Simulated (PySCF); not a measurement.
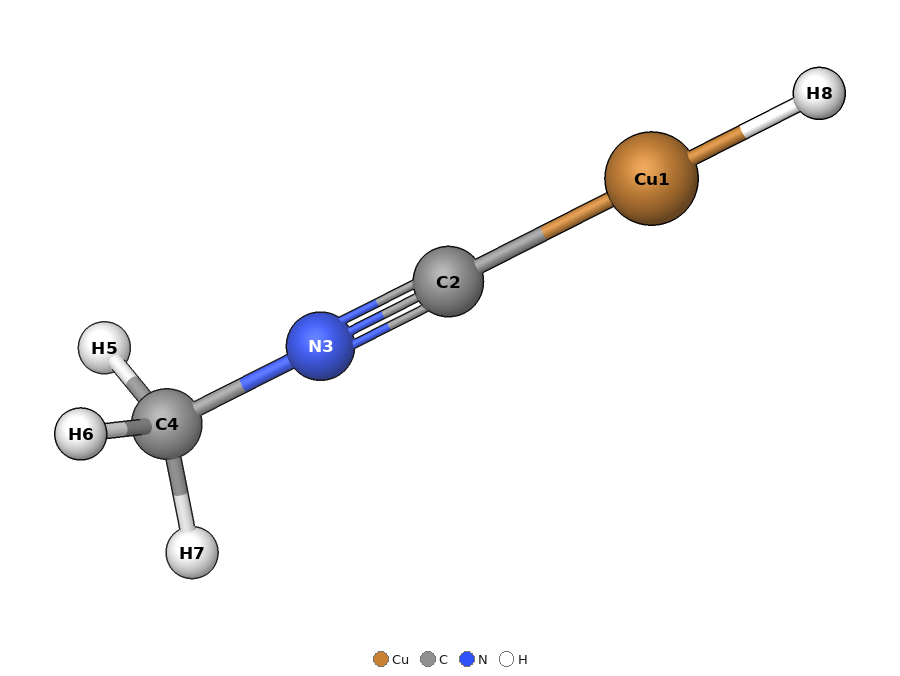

Charge 0, singlet. The geometry was computed by an optimisation with PBE0-D3(BJ)/def2-SVP. No frequency run is at hand to confirm it as a minimum. Method: PBE/pcJ-1 (pcSseg-1 on Cu) indirect spin-spin coupling, non-relativistic, gas phase (PySCF 2.14.0). Isotopes: 13C, 1H, 15N.

Give the spin–spin coupling constants of these pairs, with the number of bonds between them: C4/H5, C4/H7, C2/C4, N3/H6, N3/H5, H5/H7, H5/H6, C2/H5.

| pair | bonds apart | J (Hz) |
| --- | --- | --- |
| C4, H5 | 1 | 137.4 |
| C4, H7 | 1 | 137.4 |
| C2, C4 | 2 | −3.5 |
| N3, H6 | 2 | 2.3 |
| N3, H5 | 2 | 2.3 |
| H5, H7 | 2 | −14.4 |
| H5, H6 | 2 | −14.4 |
| C2, H5 | 3 | 3.2 |

Time and hardware: the PBE/pcJ-1 Cu:pcSseg-1 indirect spin-spin coupling run behind this (8 atoms in its input) took 21 s on one thread (processor not recorded).
